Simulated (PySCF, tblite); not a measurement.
# C6H11FO: a rotation path, then NMR shifts on frames, part 2 of 2

tblite 0.8.0 and PySCF 2.14.0. Atoms count from 0. Earlier steps stand in the parts before.

### Step 5. Nuclear shieldings: image 4, PBE0/pcSseg-1

Job settings and geometry (Å):

```
{"job": {"kind": "nmr", "xc": "PBE0", "basis": "pcSseg-1", "pop": false}, "charge": 0, "multiplicity": 1}
C     -2.469500    -0.577200     0.202500
C     -1.014300    -0.884700    -0.133800
C     -0.138300     0.379800    -0.131600
C      0.638000     0.559800    -1.448600
O      1.861400    -0.116100    -1.256200
C      2.283700     0.203100     0.045800
C      1.005700     0.331300     0.897300
F      1.057100     1.489400     1.644800
H     -3.058500    -1.490500     0.185500
H     -2.549600    -0.133200     1.191800
H     -2.890600     0.114400    -0.522900
H     -0.629400    -1.612100     0.581900
H     -0.971500    -1.355200    -1.117100
H     -0.758800     1.253900     0.077400
H      0.143500     0.109700    -2.308800
H      0.824200     1.624800    -1.649900
H      2.805300     1.172200     0.062300
H      2.960600    -0.579600     0.385300
H      0.891200    -0.480600     1.620900
```

With the program's defaults for keys left out, this is: GIAO PBE0/pcSseg-1 NMR shielding, non-relativistic, gas phase.

Standard output:

```text
coarse grid: 15512 points
cycle   1  E = -409.6444424117  dE =  9.914e-01  |g| = 7.075e-01  |ddm| = 3.713e+00
cycle   2  E = -409.5645631256  dE =  7.988e-02  |g| = 1.001e+00  |ddm| = 1.251e+00
cycle   3  E = -409.7359161384  dE = -1.714e-01  |g| = 8.449e-02  |ddm| = 7.781e-01
cycle   4  E = -409.7370906685  dE = -1.175e-03  |g| = 3.865e-02  |ddm| = 8.508e-02
cycle   5  E = -409.7374191378  dE = -3.285e-04  |g| = 6.119e-03  |ddm| = 3.460e-02
cycle   6  E = -409.7374249871  dE = -5.849e-06  |g| = 2.861e-03  |ddm| = 6.550e-03
final grid: 149152 points
cycle   7  E = -409.8050657860  dE = -4.336e-05  |g| = 1.311e-02  |ddm| = 3.448e-02
cycle   8  E = -409.8050301525  dE =  3.563e-05  |g| = 1.933e-02  |ddm| = 2.109e-02
cycle   9  E = -409.8050979730  dE = -6.782e-05  |g| = 1.248e-03  |ddm| = 1.303e-02
cycle  10  E = -409.8050983027  dE = -3.298e-07  |g| = 2.351e-04  |ddm| = 1.206e-03
cycle  11  E = -409.8050983150  dE = -1.228e-08  |g| = 5.280e-05  |ddm| = 2.508e-04
cycle  12  E = -409.8050983155  dE = -5.050e-10  |g| = 2.326e-05  |ddm| = 6.184e-05
converged SCF energy = -409.8050983155

GIAO shielding tensors (ppm)
atom      isotropic    diamagn.    paramagn.     s11        s22        s33       span
  0 C      168.474     246.337     -77.862    150.737    168.010    186.676     35.939
  1 C      150.534     246.761     -96.228    122.695    150.398    178.508     55.813
  2 C      133.315     248.956    -115.641    117.828    128.531    153.585     35.756
  3 C      105.600     246.552    -140.952     71.715    102.082    143.002     71.287
  4 O      274.549     397.269    -122.720    182.507    278.272    362.868    180.360
  5 C      108.049     246.429    -138.380     68.549    104.011    151.587     83.038
  6 C       79.255     245.550    -166.294     46.904     73.870    116.993     70.089
  7 F      364.576     472.913    -108.337    337.517    371.368    384.842     47.324
  8 H       30.567      27.998       2.569     25.720     27.431     38.550     12.830
  9 H       30.443      29.930       0.512     26.077     29.310     35.941      9.864
 10 H       30.641      29.689       0.952     26.546     29.130     36.247      9.701
 11 H       30.228      32.269      -2.041     25.510     30.778     34.396      8.886
 12 H       30.328      32.114      -1.786     25.103     31.046     34.835      9.732
 13 H       29.959      33.794      -3.835     25.838     30.415     33.624      7.786
 14 H       27.907      30.824      -2.917     23.793     27.445     32.483      8.691
 15 H       27.577      30.316      -2.739     22.917     26.866     32.947     10.030
 16 H       27.962      28.612      -0.650     23.363     27.387     33.137      9.774
 17 H       27.138      28.586      -1.448     23.484     25.851     32.080      8.596
 18 H       26.694      31.636      -4.942     24.202     27.371     28.510      4.307
```

Wall time 26 s (1 thread of Arm Neoverse V1, shared host); peak memory 0.85 GiB.

Key values: δ C6 107.7, C3 81.3, C5 78.9, C2 53.6, H18 5.02, H17 4.58 ppm.

### Step 6. Shielding tensors: image 6, PBE0/pcSseg-1

Job settings and geometry (Å):

```
{"job": {"kind": "nmr", "xc": "PBE0", "basis": "pcSseg-1", "pop": false}, "charge": 0, "multiplicity": 1}
C     -2.478300    -0.570000    -0.029400
C     -0.990300    -0.891300     0.058500
C     -0.128300     0.378200     0.027900
C      0.495200     0.615000    -1.359000
O      1.728700    -0.071300    -1.330500
C      2.296300     0.194100    -0.071800
C      1.121900     0.284000     0.919700
F      1.256200     1.408400     1.707500
H     -3.061600    -1.486900    -0.012200
H     -2.779500     0.043200     0.817200
H     -2.709100    -0.031600    -0.944700
H     -0.810900    -1.445200     0.981200
H     -0.703400    -1.539800    -0.771200
H     -0.725100     1.235700     0.346100
H     -0.093600     0.199800    -2.176500
H      0.665900     1.686600    -1.536000
H      2.819200     1.162400    -0.072800
H      3.003100    -0.601500     0.159100
H      1.083800    -0.560500     1.613500
```

Method: GIAO PBE0/pcSseg-1 NMR shielding, non-relativistic, gas phase.

Standard output:

```text
coarse grid: 15512 points
cycle   1  E = -409.6469875775  dE =  9.924e-01  |g| = 7.062e-01  |ddm| = 3.717e+00
cycle   2  E = -409.5671669919  dE =  7.982e-02  |g| = 9.992e-01  |ddm| = 1.264e+00
cycle   3  E = -409.7381439684  dE = -1.710e-01  |g| = 8.442e-02  |ddm| = 7.904e-01
cycle   4  E = -409.7393137176  dE = -1.170e-03  |g| = 3.878e-02  |ddm| = 8.562e-02
cycle   5  E = -409.7396425479  dE = -3.288e-04  |g| = 6.295e-03  |ddm| = 3.495e-02
cycle   6  E = -409.7396487725  dE = -6.225e-06  |g| = 2.927e-03  |ddm| = 6.695e-03
final grid: 149152 points
cycle   7  E = -409.8073540093  dE = -4.429e-05  |g| = 1.317e-02  |ddm| = 3.725e-02
cycle   8  E = -409.8073183823  dE =  3.563e-05  |g| = 1.935e-02  |ddm| = 2.141e-02
cycle   9  E = -409.8073868344  dE = -6.845e-05  |g| = 1.303e-03  |ddm| = 1.327e-02
cycle  10  E = -409.8073871918  dE = -3.574e-07  |g| = 2.366e-04  |ddm| = 1.233e-03
cycle  11  E = -409.8073872040  dE = -1.222e-08  |g| = 5.718e-05  |ddm| = 2.622e-04
cycle  12  E = -409.8073872046  dE = -6.172e-10  |g| = 2.313e-05  |ddm| = 6.815e-05
converged SCF energy = -409.8073872046

GIAO shielding tensors (ppm)
atom      isotropic    diamagn.    paramagn.     s11        s22        s33       span
  0 C      168.781     246.232     -77.451    151.675    167.962    186.708     35.033
  1 C      152.263     247.370     -95.107    127.936    153.204    175.648     47.712
  2 C      132.722     249.438    -116.717    113.744    128.604    155.817     42.073
  3 C      109.040     246.746    -137.707     76.889    102.695    147.535     70.645
  4 O      277.101     397.211    -120.109    183.273    285.068    362.964    179.691
  5 C      108.567     246.261    -137.694     69.940    104.114    151.648     81.708
  6 C       79.561     245.923    -166.362     48.753     74.677    115.252     66.499
  7 F      368.316     472.539    -104.222    343.597    372.787    388.566     44.970
  8 H       30.521      27.965       2.556     25.749     27.393     38.421     12.672
  9 H       30.579      29.725       0.854     26.294     29.099     36.343     10.049
 10 H       30.693      29.792       0.901     26.319     29.522     36.238      9.919
 11 H       30.289      32.330      -2.041     24.945     30.735     35.189     10.244
 12 H       30.327      32.047      -1.720     25.641     30.904     34.437      8.796
 13 H       29.919      33.843      -3.924     25.724     30.400     33.633      7.909
 14 H       27.996      30.898      -2.902     23.562     27.748     32.678      9.116
 15 H       27.683      30.433      -2.750     23.012     26.827     33.209     10.198
 16 H       27.963      28.585      -0.622     23.374     27.299     33.216      9.841
 17 H       27.195      28.543      -1.347     23.507     25.811     32.266      8.759
 18 H       26.753      31.634      -4.881     24.040     27.627     28.592      4.552
```

Run time: 25 s. Hardware: 1 thread of Arm Neoverse V1, shared host; peak memory 0.87 GiB.

Key values: δ C6 107.4, C5 78.4, C3 77.9, C2 54.2, H18 4.96, H17 4.52 ppm.

### Step 7. NMR shieldings: image 8, PBE0/pcSseg-1

Job settings and geometry (Å):

```
{"job": {"kind": "nmr", "xc": "PBE0", "basis": "pcSseg-1", "pop": false}, "charge": 0, "multiplicity": 1}
C     -2.396400    -0.632100    -0.262500
C     -0.981600    -0.851400     0.259700
C     -0.133000     0.419700     0.187800
C      0.340300     0.723900    -1.243000
O      1.535100    -0.010800    -1.400800
C      2.252500     0.129000    -0.198700
C      1.206200     0.255500     0.925000
F      1.480200     1.365500     1.697500
H     -2.970800    -1.552100    -0.187100
H     -2.901700     0.136000     0.319000
H     -2.387900    -0.321200    -1.304100
H     -1.039100    -1.181800     1.299400
H     -0.489200    -1.636600    -0.318000
H     -0.685200     1.259000     0.615800
H     -0.351500     0.394700    -2.016200
H      0.536100     1.799400    -1.360900
H      2.860600     1.045300    -0.208900
H      2.904600    -0.738100    -0.091100
H      1.211000    -0.594600     1.613500
```

With the program's defaults for keys left out, this is: GIAO PBE0/pcSseg-1 NMR shielding, non-relativistic, gas phase.

Standard output:

```text
coarse grid: 15512 points
cycle   1  E = -409.6501579485  dE =  9.944e-01  |g| = 7.077e-01  |ddm| = 3.717e+00
cycle   2  E = -409.5691386715  dE =  8.102e-02  |g| = 1.004e+00  |ddm| = 1.274e+00
cycle   3  E = -409.7417031552  dE = -1.726e-01  |g| = 8.406e-02  |ddm| = 7.997e-01
cycle   4  E = -409.7428594032  dE = -1.156e-03  |g| = 3.889e-02  |ddm| = 8.539e-02
cycle   5  E = -409.7431895263  dE = -3.301e-04  |g| = 6.352e-03  |ddm| = 3.496e-02
cycle   6  E = -409.7431960293  dE = -6.503e-06  |g| = 2.826e-03  |ddm| = 6.591e-03
final grid: 149152 points
cycle   7  E = -409.8108718040  dE = -4.708e-05  |g| = 1.318e-02  |ddm| = 3.348e-02
cycle   8  E = -409.8108362029  dE =  3.560e-05  |g| = 1.934e-02  |ddm| = 2.142e-02
cycle   9  E = -409.8109048541  dE = -6.865e-05  |g| = 1.292e-03  |ddm| = 1.319e-02
cycle  10  E = -409.8109052020  dE = -3.479e-07  |g| = 2.543e-04  |ddm| = 1.239e-03
cycle  11  E = -409.8109052159  dE = -1.399e-08  |g| = 6.001e-05  |ddm| = 2.785e-04
cycle  12  E = -409.8109052166  dE = -6.853e-10  |g| = 2.409e-05  |ddm| = 7.272e-05
converged SCF energy = -409.8109052166

GIAO shielding tensors (ppm)
atom      isotropic    diamagn.    paramagn.     s11        s22        s33       span
  0 C      171.158     246.073     -74.915    157.725    167.833    187.918     30.193
  1 C      157.943     248.152     -90.209    138.793    163.185    171.851     33.058
  2 C      132.540     249.828    -117.288    113.668    129.203    154.750     41.082
  3 C      114.253     247.129    -132.877     79.055    103.551    160.152     81.098
  4 O      282.785     397.215    -114.431    185.952    297.455    364.947    178.995
  5 C      108.524     245.553    -137.029     70.349    104.113    151.108     80.760
  6 C       82.367     246.391    -164.024     50.848     76.359    119.895     69.047
  7 F      370.291     472.350    -102.059    337.975    372.620    400.277     62.302
  8 H       30.484      27.899       2.585     25.750     27.448     38.254     12.504
  9 H       30.813      29.494       1.319     26.513     28.789     37.135     10.622
 10 H       30.729      30.045       0.684     25.716     30.258     36.214     10.498
 11 H       30.315      32.046      -1.731     24.547     30.364     36.035     11.488
 12 H       30.458      32.071      -1.613     25.582     31.125     34.667      9.085
 13 H       29.773      33.622      -3.848     25.771     29.561     33.988      8.217
 14 H       27.899      31.186      -3.288     23.044     27.974     32.677      9.634
 15 H       27.817      30.600      -2.783     23.117     26.761     33.574     10.457
 16 H       27.853      28.419      -0.567     23.227     27.118     33.213      9.986
 17 H       27.183      28.550      -1.367     23.488     25.717     32.345      8.857
 18 H       26.838      31.419      -4.580     23.832     27.957     28.727      4.896
```

It took 25 s on 1 thread of Arm Neoverse V1, shared host; peak memory 0.87 GiB.

This run: δ C6 104.6, C5 78.4, C3 72.7, C2 54.4, H18 4.88, H17 4.53 ppm.

### Step 8. Comparing the runs: NMR shifts

Shifts (ppm) of some atoms, chosen among heavy atoms and hydrogens apart, with basis size and wall time:

```
  frame     C6    C3    C1   H15    H9    O4      F7  functions  time
image 0  100.2  78.1  29.7  4.15  1.25  55.7  -202.4        191  25 s
image 2  104.4  81.1  33.8  4.21  1.28  60.0  -196.2        191  26 s
image 4  107.7  81.3  36.4  4.14  1.27  61.5  -193.6        191  26 s
image 6  107.4  77.9  34.7  4.03  1.14  59.0  -197.4        191  25 s
image 8  104.6  72.7  29.0  3.90  0.90  53.3  -199.3        191  25 s
```

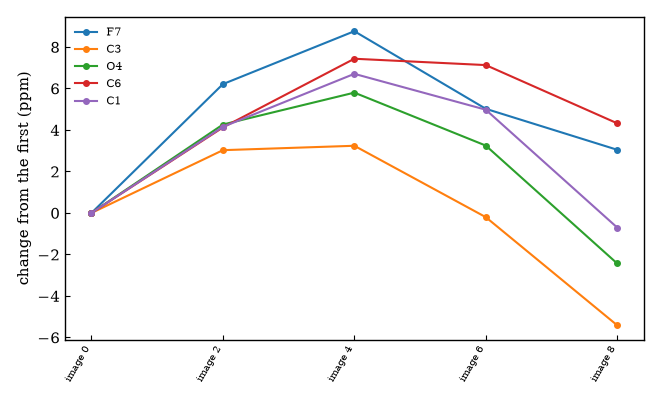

How five of the tabulated atoms move from run to run.

### Step 9. What came out

The summary covers parts 1 to 2.

| quantity | value |
| --- | --- |
| barrier | 0.111 eV (2.6 kcal/mol) at image 4 |
| end to end (GFN2-xTB) | 0.001 eV |
| 13C shifts against TMS (PBE0/pcSseg-1, image 0) | 100.2, 79.2, 78.1, 53.9, 29.7, 14.5 ppm |
| 1H shifts against TMS (PBE0/pcSseg-1, image 0) | 4.94, 4.61, 4.15, 3.87, 3.69, 1.95, 1.37, 1.29, 1.25, 1.24, 0.98 ppm |
| 17O shifts against H2O (PBE0/pcSseg-1, image 0) | 55.7 ppm |
| 19F shifts against CFCl3 (PBE0/pcSseg-1, image 0) | -202.4 ppm |
| range of the shift of F7 | -202.4 to -193.6 ppm |

In words: Along the band the dihedral turns by 98°, and the top (dihedral -126°) lies 2.6 kcal/mol above the start (GFN2-xTB, rough), so at room temperature this motion is fast. The top was not checked by a frequency run. Shifts at one fixed geometry are not the observed spectrum, which averages over the motion. In the first frame run (image 0): The widest tensor belongs to O4: span 174 ppm, with a paramagnetic part of -116 ppm. Across the 5 runs the shift of F7 moves most, between -202.4 (image 0) and -193.6 ppm (image 4).
